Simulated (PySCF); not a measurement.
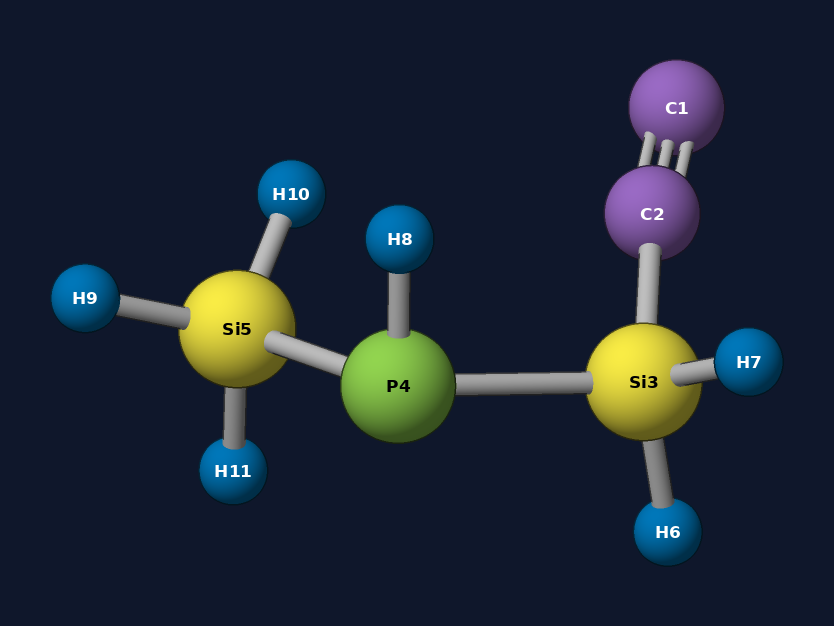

The questions are on Mulliken spin populations. The species is neutral and a spin doublet. The geometry was computed by an optimisation with GFN2-xTB. No frequency run is at hand to confirm it as a minimum. Properties computed with UKS B3LYP, pcH-1 on C H P Si, non-relativistic (PySCF 2.14.0).

List the Mulliken spin populations.

```csv
atom,value (e)
C1,0.90
C2,−0.02
Si3,0.01
P4,0.12
Si5,0.00
H6,0.00
H7,0.00
H8,0.00
H9,0.00
H10,0.00
H11,0.00
```

Mulliken values depend strongly on the basis set. The geometry is semi-empirical. Around P, Si such bond lengths and angles can be off by a tenth of an ångström or more and by several degrees, and values that hang on the shape move with them.

Timing: the PySCF run behind this (11 atoms in its input) took 48 s of wall time on one thread (processor not recorded).
